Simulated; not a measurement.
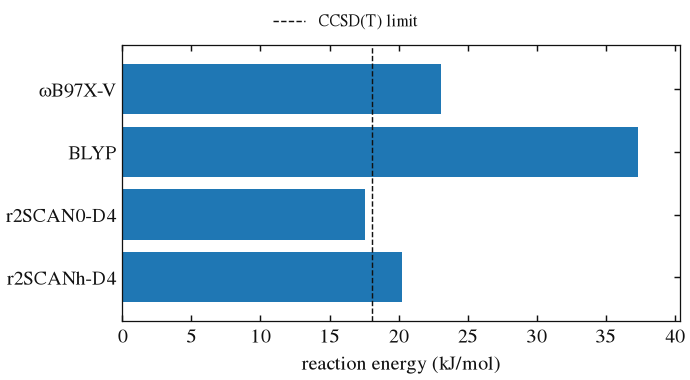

Electronic reaction energy of C₂H₅AlF₂ (C[CH2][Al]([F])[F]) + HBr (Br) → C₂H₅AlBrF (C[CH2][Al]([F])[Br]) + HF (F) (SMILES in brackets) at several levels (functionals in def2-TZVPP unless a basis is named), isolated molecules at PBE0-D4 triple-zeta geometries, minima by their frequencies, no zero-point or thermal terms. The line is frozen-core CCSD(T) at the basis limit (MP2 extrapolated from triple and quadruple zeta, plus CCSD(T) less MP2 in a smaller set). No dispersion term is added to BLYP.

What do zero-point energy and temperature add?

Answer. Zero-point change 5.4 kJ/mol; at 298.15 K and 1 bar the CCSD(T) limit plus thermal terms gives an enthalpy of reaction of 24.6 and a free energy of 25.4 kJ/mol (harmonic PBE0-D4 modes, ideal gas).

Which level comes closest to the line (CCSD(T) limit), and which misses most?

Answer. Closest r2SCAN0-D4 (17.6 kJ/mol), against 18.1 kJ/mol; farthest BLYP (37.4 kJ/mol).

Note: no scalar relativity up to krypton; outer-core shells are correlated without core-valence functions, which makes the correlated values less sure; one conformer of each flexible molecule.
